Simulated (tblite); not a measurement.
## Run report: C$_{13}$H$_{32}$Si$_{2}$, geometry relaxation (part 1 of 3)

The run: geometry relaxation of C$_{13}$H$_{32}$Si$_{2}$, SMILES C[Si](C)(C)CCCCCCC[Si](C)(C)C. Method and program: GFN2-xTB geometry optimisation, gas phase (tblite 0.8.0).

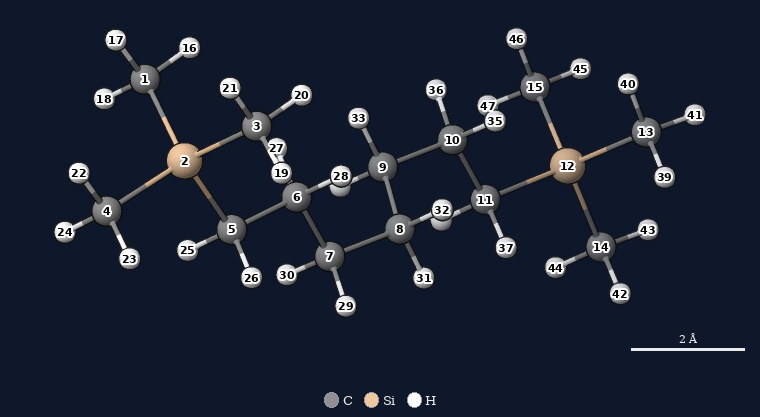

**Figure 1.** The starting structure (ball-and-stick view, seen at a tilt; atoms are numbered from 1 in the order of the input). Bond lengths as drawn: C–C 1.53 to 1.54 Å, C–H 1.09 to 1.10 Å and C–Si 1.87 to 1.92 Å.

### Key numbers

```json
{"quantity": "outcome", "value": "converged"}
{"quantity": "total energy", "value": "−1294.7807 eV"}
{"quantity": "HOMO", "value": "−10.28 eV"}
{"quantity": "LUMO", "value": "−3.41 eV"}
{"quantity": "point group", "value": "C1"}
{"quantity": "dipole moment", "value": "0.13 D"}
{"quantity": "hardware", "value": "1 CPU thread, shared host"}
{"quantity": "wall time", "value": "0.66 s"}
{"quantity": "peak memory", "value": "0.18 GiB"}
```

### Input
```
{"job": {"kind": "relax", "xc": "GFN2-xTB", "basis": "xTB"}, "charge": 0, "multiplicity": 1}
C     -4.914500     1.790600    -0.417100
Si    -5.074500    -0.071600    -0.353000
C     -5.227700    -0.638700     1.435300
C     -6.583100    -0.614300    -1.323400
C     -3.522700    -0.872600    -1.126600
C     -2.197200    -0.525900    -0.450000
C     -1.018700    -1.205700    -1.156700
C      0.327900    -0.995800    -0.444500
C      0.813500     0.450600    -0.483600
C      2.151900     0.660200     0.226400
C      3.325100    -0.024700    -0.487700
Si     5.048300     0.327100     0.270600
C      5.074400    -0.240100     2.060500
C      6.341900    -0.617500    -0.715400
C      5.410900     2.170300     0.178500
H     -4.060300     2.135400     0.172500
H     -5.816000     2.269700    -0.006800
H     -4.792900     2.128300    -1.448700
H     -5.291500    -1.725600     1.494000
H     -4.370400    -0.307100     2.028400
H     -6.139600    -0.217900     1.890800
H     -7.492000    -0.178200    -0.895200
H     -6.681100    -1.703100    -1.286900
H     -6.507400    -0.308800    -2.363700
H     -3.486600    -0.558000    -2.179900
H     -3.676000    -1.958600    -1.116400
H     -2.051900     0.563500    -0.454300
H     -2.219800    -0.839000     0.604700
H     -1.211200    -2.286000    -1.206000
H     -0.948300    -0.850000    -2.184700
H      1.063600    -1.643600    -0.939600
H      0.247500    -1.337400     0.594100
H      0.074400     1.098500     0.007600
H      0.888200     0.791900    -1.519300
H      2.081000     0.308100     1.257200
H      2.341300     1.743400     0.276900
H      3.194700    -1.110400    -0.477000
H      3.359900     0.293000    -1.537900
H      4.838400    -1.309800     2.124800
H      4.343100     0.317600     2.653500
H      6.067000    -0.086600     2.499600
H      6.146200    -1.697500    -0.672400
H      7.345300    -0.438600    -0.311600
H      6.335300    -0.302900    -1.762400
H      6.409600     2.382600     0.568300
H      4.687800     2.737000     0.765000
H      5.366800     2.517600    -0.856800
```

The first line tells a small driver script what to run in tblite; the rest is the geometry in Å.

Launch command:
```bash
OMP_NUM_THREADS=1 python <driver script> task.json out
```

### What the program printed
```
step      E/eV     max force
  0   -1294.62957    0.896
  1   -1294.69460    0.229
  2   -1294.71319    0.187
  3   -1294.73158    0.200
  4   -1294.75262    0.221
  5   -1294.76589    0.182
  6   -1294.77367    0.134
  7   -1294.77779    0.121
  8   -1294.77947    0.063
  9   -1294.77990    0.039
 10   -1294.78026    0.027
 11   -1294.78047    0.026
 12   -1294.78066    0.019
```

### Trajectory as extended XYZ (Å, eV, eV/Å), 13 frames, from step=0 to step=12
```
47
Properties=species:S:1:pos:R:3:forces:R:3 step=0 energy=-1294.62957
C    -4.9145    1.7906   -0.4171   -0.1530   0.8770   0.1050
Si   -5.0745   -0.0716   -0.3530    0.6040  -0.3180   0.0560
C    -5.2277   -0.6387    1.4353   -0.3040   0.0440   0.6420
C    -6.5831   -0.6143   -1.3234   -0.5890  -0.2820  -0.1120
C    -3.5227   -0.8726   -1.1266   -0.1400   0.0290  -0.1770
C    -2.1972   -0.5259   -0.4500    0.0570   0.0390   0.0570
C    -1.0187   -1.2057   -1.1567    0.0630  -0.1150   0.3110
C     0.3279   -0.9958   -0.4445   -0.0550  -0.2080  -0.2030
C     0.8135    0.4506   -0.4836   -0.1970   0.1660   0.2060
C     2.1519    0.6602    0.2264    0.2540   0.1590  -0.2340
C     3.3251   -0.0247   -0.4877    0.1460   0.0510   0.0430
Si    5.0483    0.3271    0.2706   -0.5530   0.0110  -0.1890
C     5.0744   -0.2401    2.0605    0.0770  -0.2830   0.6090
C     6.3419   -0.6175   -0.7154    0.4360  -0.4110  -0.2400
C     5.4109    2.1703    0.1785    0.1850   0.4830  -0.0680
H    -4.0603    2.1354    0.1725   -0.2190   0.0200  -0.2210
H    -5.8160    2.2697   -0.0068    0.3960  -0.0780  -0.1970
H    -4.7929    2.1283   -1.4487    0.0190   0.0840   0.2710
H    -5.2915   -1.7256    1.4940    0.0160   0.1830   0.1190
H    -4.3704   -0.3071    2.0284   -0.2740  -0.1450  -0.0720
H    -6.1396   -0.2179    1.8908    0.4560  -0.2580  -0.0880
H    -7.4920   -0.1782   -0.8952    0.1960  -0.1710  -0.2340
H    -6.6811   -1.7031   -1.2869   -0.1030   0.2720  -0.1150
H    -6.5074   -0.3088   -2.3637   -0.1390  -0.0770   0.0520
H    -3.4866   -0.5580   -2.1799    0.1530  -0.2050   0.2040
H    -3.6760   -1.9586   -1.1164    0.2230   0.1480  -0.0960
H    -2.0519    0.5635   -0.4543   -0.0820  -0.2670  -0.0780
H    -2.2198   -0.8390    0.6047   -0.0160  -0.0030  -0.2810
H    -1.2112   -2.2860   -1.2060   -0.0230   0.1500   0.0430
H    -0.9483   -0.8500   -2.1847    0.0030   0.1010  -0.0250
H     1.0636   -1.6436   -0.9396   -0.0680   0.1630   0.0820
H     0.2475   -1.3374    0.5941   -0.0250   0.1170  -0.0940
H     0.0744    1.0985    0.0076    0.0650  -0.1660  -0.0550
H     0.8882    0.7919   -1.5193    0.0650  -0.0980  -0.0080
H     2.0810    0.3081    1.2572    0.0100  -0.1060  -0.0600
H     2.3413    1.7434    0.2769    0.0240  -0.2480  -0.0660
H     3.1947   -1.1104   -0.4770   -0.1910   0.1450  -0.0950
H     3.3599    0.2930   -1.5379   -0.2210  -0.1120   0.1860
H     4.8384   -1.3098    2.1248    0.0600   0.3750   0.1360
H     4.3431    0.3176    2.6535    0.2470  -0.2430  -0.0450
H     6.0670   -0.0866    2.4996   -0.3570  -0.0760  -0.0090
H     6.1462   -1.6975   -0.6724    0.1780   0.3910  -0.1210
H     7.3453   -0.4386   -0.3116   -0.2860  -0.1220  -0.2070
H     6.3353   -0.3029   -1.7624    0.0910  -0.1880   0.2280
H     6.4096    2.3826    0.5683   -0.2350   0.0900  -0.1090
H     4.6878    2.7370    0.7650    0.1720   0.0260  -0.1260
H     5.3668    2.5176   -0.8568    0.0330   0.0570   0.2740
47
Properties=species:S:1:pos:R:3:forces:R:3 step=1 energy=-1294.69460
C    -4.9167    1.8031   -0.4156    0.0010   0.1890  -0.0030
Si   -5.0659   -0.0762   -0.3522    0.1750  -0.0330   0.0750
C    -5.2320   -0.6380    1.4444   -0.0260  -0.0580   0.1770
C    -6.5915   -0.6183   -1.3250   -0.0620  -0.0560  -0.0490
C    -3.5247   -0.8722   -1.1292    0.0820  -0.0200  -0.0300
C    -2.1963   -0.5253   -0.4491   -0.0160  -0.0630  -0.0610
C    -1.0178   -1.2073   -1.1522    0.0070   0.0180   0.0380
C     0.3271   -0.9988   -0.4474   -0.0390   0.0100  -0.0030
C     0.8107    0.4530   -0.4807    0.0120  -0.0290  -0.0060
C     2.1555    0.6624    0.2231    0.0650  -0.0430  -0.0570
C     3.3271   -0.0240   -0.4871   -0.0130   0.0070  -0.0090
Si    5.0404    0.3273    0.2679   -0.1340  -0.0010  -0.0220
C     5.0755   -0.2441    2.0692    0.0020  -0.0510   0.1210
C     6.3481   -0.6233   -0.7189    0.0510  -0.0510  -0.0550
C     5.4135    2.1772    0.1776    0.0220   0.1320  -0.0100
H    -4.0635    2.1357    0.1693   -0.0640   0.1250  -0.0980
H    -5.8104    2.2686   -0.0097    0.0810   0.1040  -0.0510
H    -4.7926    2.1295   -1.4449    0.0250   0.1570   0.1190
H    -5.2913   -1.7230    1.4957   -0.0030   0.0910   0.1450
H    -4.3743   -0.3092    2.0274   -0.1410  -0.0860   0.0580
H    -6.1331   -0.2216    1.8895    0.1110  -0.0970   0.0850
H    -7.4892   -0.1806   -0.8986   -0.0260  -0.0730  -0.1220
H    -6.6826   -1.6992   -1.2885   -0.1480   0.0210  -0.1090
H    -6.5094   -0.3099   -2.3629   -0.1450  -0.0720   0.0160
H    -3.4844   -0.5609   -2.1770    0.1440  -0.1420   0.0430
H    -3.6728   -1.9565   -1.1177    0.1970   0.0710  -0.0940
H    -2.0530    0.5597   -0.4555   -0.0550  -0.1370  -0.0740
H    -2.2200   -0.8390    0.6006   -0.0290  -0.0290  -0.1500
H    -1.2115   -2.2839   -1.2054   -0.0400   0.0530   0.0490
H    -0.9482   -0.8485   -2.1851   -0.0060   0.0450   0.1070
H     1.0626   -1.6413   -0.9384    0.0160   0.0820   0.0100
H     0.2471   -1.3357    0.5927   -0.0170   0.0890  -0.0830
H     0.0753    1.0961    0.0068   -0.0470  -0.0590   0.0340
H     0.8891    0.7905   -1.5194    0.0350  -0.0900   0.0400
H     2.0811    0.3066    1.2564    0.0340  -0.0610  -0.1420
H     2.3416    1.7399    0.2759    0.0600  -0.0790  -0.0640
H     3.1919   -1.1083   -0.4783   -0.1800   0.1110  -0.0790
H     3.3567    0.2914   -1.5353   -0.1900  -0.0810   0.0930
H     4.8392   -1.3044    2.1268    0.0080   0.0980   0.1690
H     4.3466    0.3142    2.6528    0.1180  -0.1500   0.0810
H     6.0619   -0.0877    2.4994   -0.1260  -0.0480   0.0910
H     6.1487   -1.6919   -0.6741    0.1380   0.0810  -0.1120
H     7.3412   -0.4404   -0.3146   -0.0590  -0.0860  -0.1130
H     6.3366   -0.3056   -1.7591    0.1030  -0.1480   0.0600
H     6.4062    2.3839    0.5667   -0.0540   0.1240  -0.0410
H     4.6902    2.7374    0.7632    0.0990   0.1030  -0.0640
H     5.3672    2.5184   -0.8529    0.0330   0.1330   0.0900
47
Properties=species:S:1:pos:R:3:forces:R:3 step=2 energy=-1294.71319
C    -4.9170    1.8087   -0.4154    0.0280  -0.0600  -0.0140
Si   -5.0611   -0.0775   -0.3506   -0.0070   0.0480   0.0520
C    -5.2331   -0.6391    1.4493    0.0430  -0.0370  -0.0310
C    -6.5940   -0.6200   -1.3262    0.1030   0.0130   0.0180
C    -3.5234   -0.8725   -1.1301    0.0970  -0.0200   0.0090
C    -2.1965   -0.5265   -0.4502   -0.0010  -0.0590  -0.0720
C    -1.0175   -1.2072   -1.1509   -0.0070   0.0210  -0.0140
C     0.3262   -0.9990   -0.4479   -0.0030   0.0580   0.0020
C     0.8106    0.4528   -0.4804    0.0290  -0.0420  -0.0070
C     2.1573    0.6619    0.2215   -0.0200  -0.0530  -0.0280
C     3.3272   -0.0238   -0.4872   -0.0570  -0.0120  -0.0040
Si    5.0366    0.3273    0.2671    0.0390   0.0100   0.0330
C     5.0757   -0.2458    2.0729   -0.0100   0.0250  -0.0680
C     6.3500   -0.6252   -0.7205   -0.0860   0.0680   0.0340
C     5.4143    2.1808    0.1772   -0.0220  -0.0210   0.0060
H    -4.0652    2.1382    0.1669    0.0210   0.1650  -0.0290
H    -5.8079    2.2705   -0.0111   -0.0310   0.1560   0.0030
H    -4.7921    2.1328   -1.4419    0.0300   0.1800   0.0180
H    -5.2913   -1.7208    1.4988   -0.0120  -0.0200   0.1480
H    -4.3777   -0.3112    2.0284   -0.0350  -0.0450   0.1360
H    -6.1300   -0.2241    1.8910   -0.0330  -0.0280   0.1450
H    -7.4893   -0.1825   -0.9015   -0.0860  -0.0350  -0.0740
H    -6.6857   -1.6982   -1.2909   -0.1460  -0.0640  -0.0970
H    -6.5126   -0.3114   -2.3625   -0.1250  -0.0530  -0.0320
H    -3.4812   -0.5642   -2.1757    0.1340  -0.0980  -0.0410
H    -3.6685   -1.9547   -1.1198    0.1680  -0.0090  -0.0820
H    -2.0543    0.5565   -0.4571   -0.0400  -0.0620  -0.0690
H    -2.2207   -0.8396    0.5971   -0.0320  -0.0490  -0.0690
H    -1.2124   -2.2825   -1.2043   -0.0360   0.0170   0.0430
H    -0.9483   -0.8474   -2.1830   -0.0030   0.0420   0.0870
H     1.0628   -1.6393   -0.9380    0.0260   0.0540  -0.0060
H     0.2467   -1.3337    0.5909   -0.0190   0.0600  -0.0230
H     0.0746    1.0946    0.0074   -0.0380  -0.0460   0.0340
H     0.8899    0.7886   -1.5186    0.0260  -0.0700   0.0130
H     2.0818    0.3052    1.2534    0.0360  -0.0620  -0.1060
H     2.3429    1.7378    0.2745    0.0640  -0.0290  -0.0590
H     3.1880   -1.1058   -0.4801   -0.1670   0.0460  -0.0650
H     3.3525    0.2896   -1.5330   -0.1640  -0.0440   0.0020
H     4.8395   -1.3017    2.1304   -0.0160  -0.0380   0.1660
H     4.3495    0.3107    2.6543    0.0280  -0.0770   0.1450
H     6.0586   -0.0889    2.5012   -0.0110  -0.0300   0.1250
H     6.1518   -1.6895   -0.6766    0.1020  -0.0610  -0.0950
H     7.3395   -0.4423   -0.3173    0.0450  -0.0560  -0.0570
H     6.3388   -0.3090   -1.7575    0.0950  -0.1030  -0.0500
H     6.4047    2.3865    0.5657    0.0230   0.1260  -0.0100
H     4.6925    2.7395    0.7616    0.0430   0.1420  -0.0170
H     5.3680    2.5211   -0.8506    0.0290   0.1550   0.0000
47
Properties=species:S:1:pos:R:3:forces:R:3 step=3 energy=-1294.73158
C    -4.9169    1.8130   -0.4154    0.0290  -0.1710  -0.0110
Si   -5.0568   -0.0780   -0.3482   -0.1310   0.0790  -0.0040
C    -5.2336   -0.6405    1.4533    0.0610  -0.0070  -0.1300
C    -6.5945   -0.6215   -1.3268    0.1550   0.0400   0.0480
C    -3.5205   -0.8731   -1.1310    0.0560  -0.0220   0.0110
C    -2.1965   -0.5286   -0.4526    0.0200  -0.0290  -0.0340
C    -1.0174   -1.2069   -1.1495    0.0000   0.0130  -0.0550
C     0.3254   -0.9983   -0.4487    0.0230   0.0630   0.0230
C     0.8106    0.4520   -0.4798    0.0230  -0.0260  -0.0260
C     2.1586    0.6607    0.2191   -0.0840  -0.0330   0.0150
C     3.3262   -0.0238   -0.4872   -0.0670  -0.0250  -0.0170
Si    5.0337    0.3275    0.2669    0.1380   0.0200   0.0540
C     5.0758   -0.2469    2.0751   -0.0150   0.0550  -0.1400
C     6.3502   -0.6258   -0.7213   -0.1320   0.1030   0.0680
C     5.4148    2.1838    0.1770   -0.0380  -0.0870   0.0120
H    -4.0663    2.1439    0.1641    0.0770   0.1760   0.0260
H    -5.8061    2.2754   -0.0124   -0.0830   0.1590   0.0310
H    -4.7909    2.1396   -1.4390    0.0280   0.1710  -0.0570
H    -5.2916   -1.7195    1.5048   -0.0170  -0.1130   0.1320
H    -4.3813   -0.3139    2.0322    0.0560  -0.0090   0.1840
H    -6.1276   -0.2270    1.8954   -0.1170   0.0170   0.1610
H    -7.4910   -0.1849   -0.9058   -0.0970  -0.0090  -0.0310
H    -6.6916   -1.6985   -1.2951   -0.1180  -0.0980  -0.0740
H    -6.5180   -0.3139   -2.3629   -0.0860  -0.0310  -0.0580
H    -3.4755   -0.5692   -2.1754    0.1130  -0.0460  -0.1080
H    -3.6610   -1.9535   -1.1234    0.1260  -0.0930  -0.0590
H    -2.0563    0.5522   -0.4601   -0.0190   0.0240  -0.0590
H    -2.2219   -0.8412    0.5924   -0.0300  -0.0660   0.0150
H    -1.2138   -2.2808   -1.2025   -0.0240  -0.0230   0.0300
H    -0.9485   -0.8454   -2.1796    0.0020   0.0400   0.0340
H     1.0634   -1.6363   -0.9378    0.0330   0.0210  -0.0220
H     0.2459   -1.3306    0.5889   -0.0190   0.0280   0.0340
H     0.0733    1.0921    0.0085   -0.0220  -0.0300   0.0280
H     0.8912    0.7853   -1.5178    0.0130  -0.0420  -0.0120
H     2.0831    0.3024    1.2488    0.0320  -0.0640  -0.0430
H     2.3453    1.7351    0.2720    0.0570   0.0140  -0.0490
H     3.1808   -1.1028   -0.4831   -0.1400  -0.0390  -0.0420
H     3.3452    0.2870   -1.5311   -0.1220  -0.0020  -0.0860
H     4.8395   -1.3000    2.1372   -0.0300  -0.1290   0.1390
H     4.3526    0.3059    2.6588   -0.0470  -0.0080   0.1740
H     6.0554   -0.0905    2.5055    0.0740  -0.0130   0.1270
H     6.1568   -1.6885   -0.6808    0.0580  -0.1480  -0.0660
H     7.3388   -0.4453   -0.3209    0.1090  -0.0220  -0.0050
H     6.3428   -0.3141   -1.7571    0.0710  -0.0490  -0.1280
H     6.4036    2.3916    0.5645    0.0690   0.1090   0.0120
H     4.6955    2.7444    0.7599   -0.0030   0.1530   0.0190
H     5.3692    2.5268   -0.8484    0.0220   0.1480  -0.0580
```

Hardware used: one thread of Arm Neoverse N1. The machine was shared with other jobs.
